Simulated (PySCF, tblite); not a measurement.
# C4H12Si: bond homolysis, part 2 of 4

tblite 0.8.0 and PySCF 2.14.0. Atoms count from 0.

## 7. Infrared spectrum with GFN2-xTB

Job settings and geometry (Å):

```
{"job": {"kind": "ir", "xc": "GFN2-xTB", "basis": "xTB"}, "charge": 0, "multiplicity": 2}
C     -0.041501    -1.271767    -1.363084
Si     0.048091    -0.025562     0.001715
C      0.002262     1.740726    -0.722123
C     -1.399622    -0.285471     1.219729
C      1.685595    -0.216478     0.986866
H     -0.462007    -2.253043    -1.228678
H      0.335079    -1.080028    -2.352616
H      0.127934     2.492353     0.051526
H     -0.940276     1.938851    -1.222772
H      0.795978     1.883413    -1.448710
H     -2.358220    -0.145646     0.729968
H     -1.385376    -1.289635     1.631948
H     -1.350842     0.411190     2.051422
H      1.768628    -1.208671     1.418657
H      2.547901    -0.061595     0.346364
H      1.738493     0.504495     1.797053
```

Standard output:

```text
mode    cm-1     km/mol
  1      36.8      1.44
  2      94.2      0.00
  3     109.1      0.00
  4     119.1      0.01
  5     153.0      0.03
  6     164.7      0.00
  7     201.8      3.94
  8     203.2      5.50
  9     203.4      7.51
 10     507.0     71.46
 11     617.1      3.38
 12     692.6      1.34
 13     716.6     31.84
 14     744.5     19.97
 15     783.0      0.23
 16     784.9      9.18
 17     792.0      3.13
 18     795.6      4.29
 19     848.6    160.25
 20     860.8    219.64
 21     887.2    180.11
 22    1354.5      7.57
 23    1369.6      6.08
 24    1373.9      3.26
 25    1392.7      0.53
 26    1483.3      0.31
 27    1490.1      0.22
 28    1491.1      0.05
 29    1493.5      0.04
 30    1493.8      0.25
 31    1499.1      0.16
 32    3037.4      4.29
 33    3037.9      4.03
 34    3043.2     72.52
 35    3043.6      4.25
 36    3045.0     15.97
 37    3046.4      5.60
 38    3046.6     13.02
 39    3051.1     58.70
 40    3051.4     72.94
 41    3091.7     13.65
 42    3132.6     36.29
ZPE 349.212  H(298)-E 378.065  G(298)-E 259.008 kJ/mol  S 399.32 J/(mol K)
```

Which atoms move in the most intense modes:

```csv
cm⁻¹,km/mol,atoms
507,71.5,"H5 36 %, H6 36 %, C0 26 %"
849,160.2,"H8 21 %, H10 21 %, Si1 15 %"
861,219.6,"Si1 23 %, H14 15 %, H13 14 %"
887,180.1,"Si1 30 %, C0 14 %"
3043,72.5,"H7 36 %, H15 29 %, H12 27 %"
3051,58.7,"H14 28 %, H10 22 %, H13 21 %, H8 21 %"
3051,72.9,"H13 29 %, H14 20 %, H9 20 %, H11 17 %"
3133,36.3,"H6 45 %, H5 45 %, C0 10 %"
```

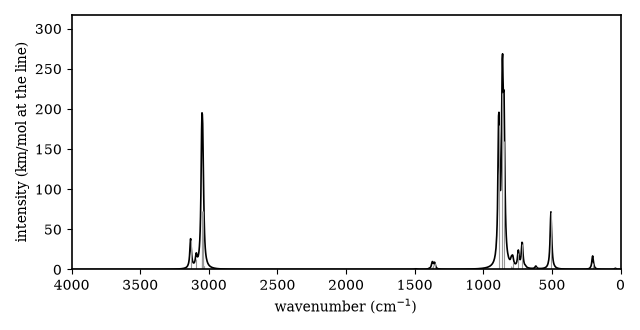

The infrared spectrum from these modes, unscaled. Lines are broadened to a width of 14 cm⁻¹ (Lorentzian).

## 8. Relaxing the molecule at PBE0-D3(BJ)/def2-SVP

This step treats C4H11Si radical, labelled `[CH2][Si](C)(C)C` (the label fixes atoms and charge, not where charge and spin sit).

The job, as its differences from that of step 7:

```diff
@@ -1,2 +1,2 @@
-{"job": {"kind": "ir", "xc": "GFN2-xTB", "basis": "xTB"}, "charge": 0, "multiplicity": 2}
+{"job": {"xc": "PBE0", "basis": "def2-SVP", "d3": "d3bj", "grid": 1, "kind": "geom"}, "charge": 0, "multiplicity": 2}
 C     -0.041501    -1.271767    -1.363084
```

Standard output:

```text
step   0  E = -447.99733159  max force = 0.016660
step   1  E = -448.00021366  max force = 0.002211
step   2  E = -448.00028607  max force = 0.001642
step   3  E = -448.00031700  max force = 0.000159
step   4  E = -448.00031968  max force = 0.000183
optimisation converged
```

Wall time 47 s (1 thread of Arm Neoverse V1, shared host).

Relaxation path:

```csv
step,energy from step 0 (eV),largest force component (eV/Å)
0,0.0000,0.8567
1,-0.0784,0.1137
2,-0.0804,0.0844
3,-0.0812,0.0082
4,-0.0813,0.0094
```

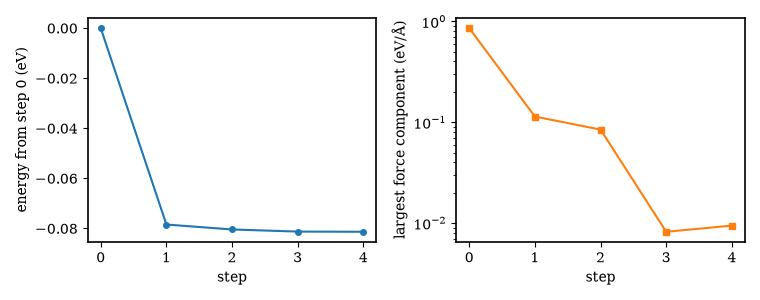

Energy and force, step by step.

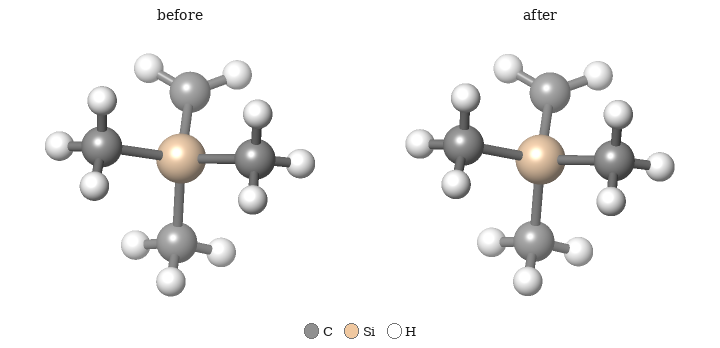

The geometry before (left) and after (right).

Distances of close pairs at the start and the end, largest changes first:

```csv
bond,before (Å),after (Å),change (Å)
Si1–C4,1.921,1.888,-0.033
Si1–C2,1.909,1.883,-0.026
Si1–C3,1.910,1.884,-0.026
C0–H5,1.076,1.097,+0.021
C0–H6,1.076,1.096,+0.021
C4–H15,1.086,1.102,+0.016
C2–H9,1.085,1.102,+0.016
C3–H11,1.086,1.102,+0.016
```

The next job starts from the end point, and lists it.

```csv
at the end point,value
"rotational constants (GHz, main isotopes)","3.218, 3.157, 3.105"
dipole moment (D),0.08
⟨S²⟩,0.754
```

## 9. Single point (C4H11Si radical): M06-2X/def2-TZVP

Geometry: PBE0-D3(BJ)/def2-SVP.

Job settings and geometry (Å):

```
{"job": {"kind": "sp", "xc": "M06-2X", "basis": "def2-TZVP", "grid": 3}, "charge": 0, "multiplicity": 2}
C     -0.032088    -1.251512    -1.354443
Si     0.055751    -0.007041     0.025340
C      0.039555     1.730691    -0.700033
C     -1.415852    -0.250923     1.175598
C      1.650130    -0.250764     1.006227
H     -0.447317    -2.257820    -1.222566
H      0.365420    -1.061083    -2.358446
H      0.144501     2.488568     0.092653
H     -0.901501     1.929003    -1.236504
H      0.869540     1.870737    -1.410734
H     -2.368515    -0.102842     0.643626
H     -1.419713    -1.267464     1.600144
H     -1.379947     0.462949     2.014040
H      1.703122    -1.263539     1.435181
H      2.533822    -0.109273     0.364492
H      1.711693     0.473866     1.834499
```

Standard output:

```text
coarse grid: 54328 points
cycle   1  E = -448.4315913026  dE =  1.479e-01  |g| = 2.833e-01  |ddm| = 1.859e+00
cycle   2  E = -448.4508432746  dE = -1.925e-02  |g| = 2.203e-01  |ddm| = 3.933e-01
cycle   3  E = -448.4753916062  dE = -2.455e-02  |g| = 2.696e-02  |ddm| = 1.768e-01
cycle   4  E = -448.4759260366  dE = -5.344e-04  |g| = 1.063e-02  |ddm| = 4.270e-02
cycle   5  E = -448.4759992535  dE = -7.322e-05  |g| = 3.551e-03  |ddm| = 1.017e-02
cycle   6  E = -448.4760145360  dE = -1.528e-05  |g| = 1.135e-03  |ddm| = 7.252e-03
cycle   7  E = -448.4760159183  dE = -1.382e-06  |g| = 3.273e-04  |ddm| = 2.083e-03
final grid: 183544 points
cycle   8  E = -448.4769029676  dE = -1.020e-05  |g| = 1.479e-03  |ddm| = 1.189e-02
cycle   9  E = -448.4769033441  dE = -3.765e-07  |g| = 1.225e-03  |ddm| = 2.182e-03
cycle  10  E = -448.4769040748  dE = -7.307e-07  |g| = 1.566e-04  |ddm| = 9.095e-04
cycle  11  E = -448.4769040956  dE = -2.082e-08  |g| = 6.013e-05  |ddm| = 2.200e-04
cycle  12  E = -448.4769040995  dE = -3.928e-09  |g| = 1.909e-05  |ddm| = 1.041e-04
converged SCF energy = -448.4769040995
```

It took 60 s on 1 thread of Arm Neoverse V1, shared host; peak memory 0.82 GiB.

## 10. Optimising the geometry with GFN2-xTB

This step treats C₃H₉Si radical, labelled `C[Si](C)C` (the label fixes atoms and charge, not where charge and spin sit).

Job settings and geometry (Å):

```
{"job": {"kind": "relax", "xc": "GFN2-xTB", "basis": "xTB"}, "charge": 0, "multiplicity": 2}
Si     0.015700    -0.005500    -0.006300
C     -0.055200     1.762300    -0.712500
C     -1.399200    -0.238800     1.223400
C      1.637800    -0.271500     0.858400
H      0.089100     2.494000     0.122400
H     -1.019100     1.960500    -1.189800
H      0.753300     1.915000    -1.444400
H     -2.381200    -0.072400     0.737100
H     -1.398500    -1.251800     1.649900
H     -1.351600     0.485200     2.056800
H      1.691900    -1.310200     1.283600
H      2.478900    -0.160200     0.187300
H      1.762200     0.423900     1.729200
```

Standard output:

```text
step      E/eV     max force
  0    -344.36011    1.865
  1    -344.44407    0.389
  2    -344.45509    0.176
  3    -344.45893    0.167
  4    -344.46381    0.137
  5    -344.46583    0.119
  6    -344.46766    0.121
  7    -344.46892    0.109
  8    -344.46968    0.058
  9    -344.47002    0.060
 10    -344.47024    0.049
 11    -344.47038    0.034
 12    -344.47045    0.023
 13    -344.47049    0.019
 14    -344.47054    0.024
 15    -344.47063    0.032
 16    -344.47076    0.042
 17    -344.47093    0.049
 18    -344.47108    0.038
 19    -344.47118    0.024
 20    -344.47123    0.020
 21    -344.47126    0.017
 22    -344.47128    0.009
```

The steps of the relaxation:

```csv
step,energy from step 0 (eV),largest force (eV/Å)
0,0.0000,1.8654
1,-0.0840,0.3895
2,-0.0950,0.1758
3,-0.0988,0.1670
4,-0.1037,0.1375
5,-0.1057,0.1188
6,-0.1076,0.1213
7,-0.1088,0.1091
8,-0.1096,0.0582
9,-0.1099,0.0598
10,-0.1101,0.0493
11,-0.1103,0.0339
12,-0.1103,0.0227
13,-0.1104,0.0190
14,-0.1104,0.0235
15,-0.1105,0.0322
16,-0.1106,0.0425
17,-0.1108,0.0486
18,-0.1110,0.0384
19,-0.1111,0.0241
20,-0.1111,0.0197
21,-0.1111,0.0168
22,-0.1112,0.0088
```

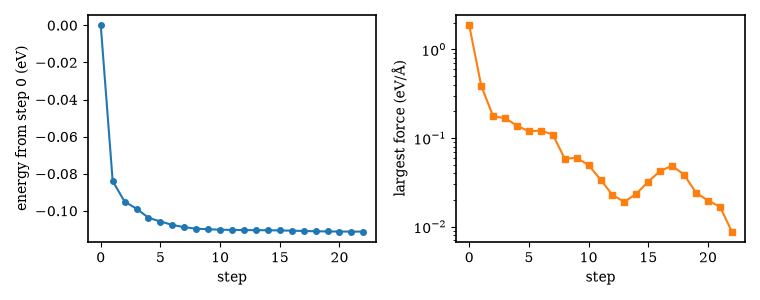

Energy and largest force along the relaxation.

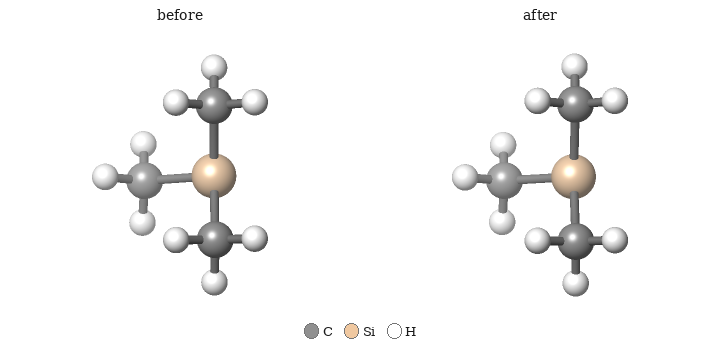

Before and after, at one scale.

Distances of close pairs at the start and the end, largest changes first:

```csv
bond,before (Å),after (Å),change (Å)
Si0–C3,1.857,1.908,+0.050
C3–H10,1.124,1.086,-0.038
C3–H12,1.121,1.090,-0.032
C1–H4,1.119,1.089,-0.030
C2–H7,1.108,1.086,-0.023
Si0–C2,1.889,1.908,+0.018
C2–H9,1.105,1.089,-0.016
C1–H6,1.101,1.086,-0.016
```

The next job starts from the end point, and lists it.

## 11. Harmonic vibrations with GFN2-xTB

Job settings and geometry (Å):

```
{"job": {"kind": "ir", "xc": "GFN2-xTB", "basis": "xTB"}, "charge": 0, "multiplicity": 2}
Si     0.000453     0.011768     0.006784
C     -0.051226     1.777186    -0.713908
C     -1.438994    -0.244249     1.231990
C      1.667670    -0.297548     0.881128
H      0.079260     2.518356     0.073684
H     -0.999910     1.979112    -1.201573
H      0.736051     1.932963    -1.444979
H     -2.402318    -0.094894     0.754064
H     -1.430866    -1.244702     1.653702
H     -1.366994     0.462449     2.057878
H      1.726065    -1.303839     1.284977
H      2.504511    -0.164291     0.202286
H      1.800344     0.398202     1.709001
```

Standard output:

```text
mode    cm-1     km/mol
  1     101.8      0.00
  2     113.1      0.01
  3     117.8      0.00
  4     171.0      2.54
  5     171.7      2.55
  6     202.9      2.95
  7     637.2      2.83
  8     738.3     27.03
  9     739.0     27.06
 10     782.7      0.00
 11     786.2      0.48
 12     786.8      0.44
 13     855.0    164.24
 14     855.6    164.61
 15     865.6    125.02
 16    1362.4      3.34
 17    1362.4      3.35
 18    1372.0      0.00
 19    1481.2      0.00
 20    1486.9      0.10
 21    1487.0      0.13
 22    1490.8      0.99
 23    1491.0      0.96
 24    1498.4      0.37
 25    2983.7      1.20
 26    2985.0      0.19
 27    2991.3     98.03
 28    3040.7      2.14
 29    3043.0      3.73
 30    3043.3     13.78
 31    3044.8     22.38
 32    3047.7     58.81
 33    3048.0     67.29
ZPE 288.206  H(298)-E 310.575  G(298)-E 205.560 kJ/mol  S 352.22 J/(mol K)
```

Which atoms move in the most intense modes:

```csv
cm⁻¹,km/mol,atoms
738,27.0,"C3 25 %, Si0 24 %, C2 14 %"
739,27.1,"C1 24 %, Si0 24 %, C2 14 %"
855,164.2,"H7 18 %, Si0 18 %, H5 14 %, H8 14 %"
856,164.6,"H11 19 %, Si0 18 %, H10 17 %, H6 11 %"
866,125.0,"H12 15 %, H9 15 %, H4 15 %"
2991,98.0,"H4 36 %, H9 35 %, H12 22 %"
3048,58.8,"H5 39 %, H8 16 %, H6 15 %, H10 14 %"
3048,67.3,"H6 32 %, H7 24 %, H11 22 %"
```

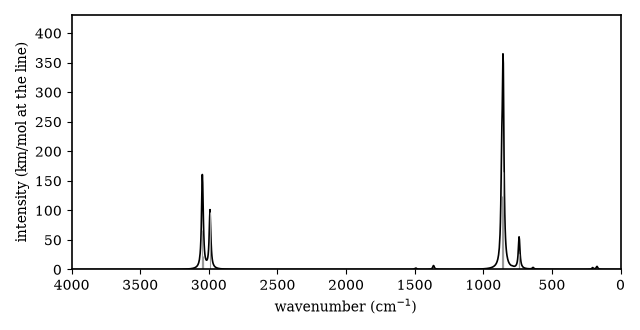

The infrared spectrum from these modes, unscaled. Lines are broadened to a width of 14 cm⁻¹ (Lorentzian).

## 12. Geometry optimisation at PBE0-D3(BJ)/def2-SVP

This step treats C₃H₉Si radical, labelled `C[Si](C)C` (the label fixes atoms and charge, not where charge and spin sit).

The job, as its differences from that of step 11:

```diff
@@ -1,2 +1,2 @@
-{"job": {"kind": "ir", "xc": "GFN2-xTB", "basis": "xTB"}, "charge": 0, "multiplicity": 2}
+{"job": {"xc": "PBE0", "basis": "def2-SVP", "d3": "d3bj", "grid": 1, "kind": "geom"}, "charge": 0, "multiplicity": 2}
 Si     0.000453     0.011768     0.006784
```

Standard output:

```text
step   0  E = -408.76348384  max force = 0.013631
step   1  E = -408.76517911  max force = 0.001197
step   2  E = -408.76519920  max force = 0.000336
step   3  E = -408.76520038  max force = 0.000214
optimisation converged
```

Wall time 21 s (1 thread of Arm Neoverse V1, shared host).

Relaxation path:

```csv
step,energy from step 0 (eV),largest force component (eV/Å)
0,0.0000,0.7009
1,-0.0461,0.0616
2,-0.0467,0.0173
3,-0.0467,0.0110
```

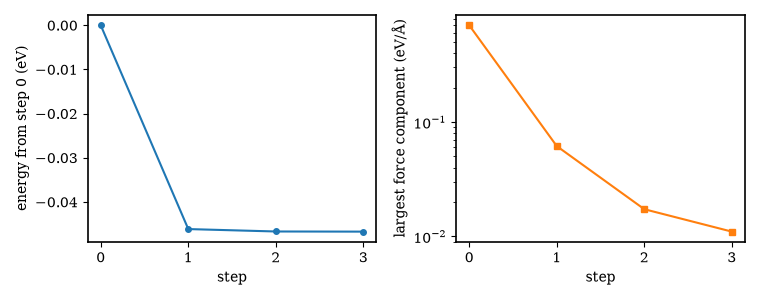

Energy and largest force along the relaxation.

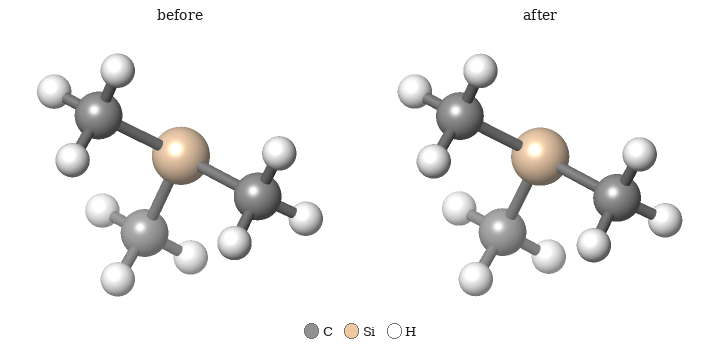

Before and after, at one scale.

Distances of close pairs at the start and the end, largest changes first:

```csv
bond,before (Å),after (Å),change (Å)
Si0–C3,1.908,1.888,-0.020
Si0–C1,1.908,1.888,-0.020
Si0–C2,1.908,1.888,-0.020
C1–H5,1.086,1.101,+0.015
C1–H6,1.086,1.101,+0.015
C2–H9,1.089,1.104,+0.015
C1–H4,1.089,1.104,+0.015
C3–H11,1.086,1.101,+0.015
```

The end geometry stands in the next job.

```csv
at the end point,value
point group (found at 0.08 Å tolerance),C3v
"rotational constants (GHz, main isotopes)","5.457, 5.445, 3.100"
dipole moment (D),0.62
⟨S²⟩,0.752
```

## 13. Single point (C₃H₉Si radical): M06-2X/def2-TZVP

Geometry: PBE0-D3(BJ)/def2-SVP.

Job settings and geometry (Å):

```
{"job": {"kind": "sp", "xc": "M06-2X", "basis": "def2-TZVP", "grid": 3}, "charge": 0, "multiplicity": 2}
Si     0.001708     0.018075     0.015982
C     -0.015329     1.764091    -0.701513
C     -1.446090    -0.218381     1.204424
C      1.638749    -0.311510     0.896391
H      0.110536     2.511131     0.102098
H     -0.966794     1.975514    -1.213116
H      0.799571     1.908373    -1.427280
H     -2.410875    -0.057766     0.699505
H     -1.450482    -1.233163     1.630864
H     -1.377066     0.500165     2.040303
H      1.679033    -1.334309     1.301168
H      2.491611    -0.183284     0.212337
H      1.771035     0.391630     1.737707
```

Standard output:

```text
coarse grid: 44200 points
cycle   1  E = -409.1310254983  dE =  9.940e-02  |g| = 2.675e-01  |ddm| = 1.764e+00
cycle   2  E = -409.1475828363  dE = -1.656e-02  |g| = 2.135e-01  |ddm| = 3.612e-01
cycle   3  E = -409.1705067982  dE = -2.292e-02  |g| = 2.397e-02  |ddm| = 1.634e-01
cycle   4  E = -409.1710323150  dE = -5.255e-04  |g| = 5.467e-03  |ddm| = 5.744e-02
cycle   5  E = -409.1710713141  dE = -3.900e-05  |g| = 2.330e-03  |ddm| = 1.478e-02
cycle   6  E = -409.1710782734  dE = -6.959e-06  |g| = 5.461e-04  |ddm| = 8.221e-03
final grid: 149808 points
cycle   7  E = -409.1715344794  dE = -7.352e-06  |g| = 1.215e-03  |ddm| = 8.299e-03
cycle   8  E = -409.1715348292  dE = -3.498e-07  |g| = 9.870e-04  |ddm| = 1.848e-03
cycle   9  E = -409.1715353089  dE = -4.796e-07  |g| = 1.319e-04  |ddm| = 7.417e-04
cycle  10  E = -409.1715353286  dE = -1.976e-08  |g| = 5.127e-05  |ddm| = 2.946e-04
cycle  11  E = -409.1715353325  dE = -3.835e-09  |g| = 1.580e-05  |ddm| = 1.552e-04
converged SCF energy = -409.1715353325
```

Run time: 34 s. Hardware: 1 thread of Arm Neoverse V1, shared host; peak memory 0.73 GiB.

(Part 2 of 4 ends here.)
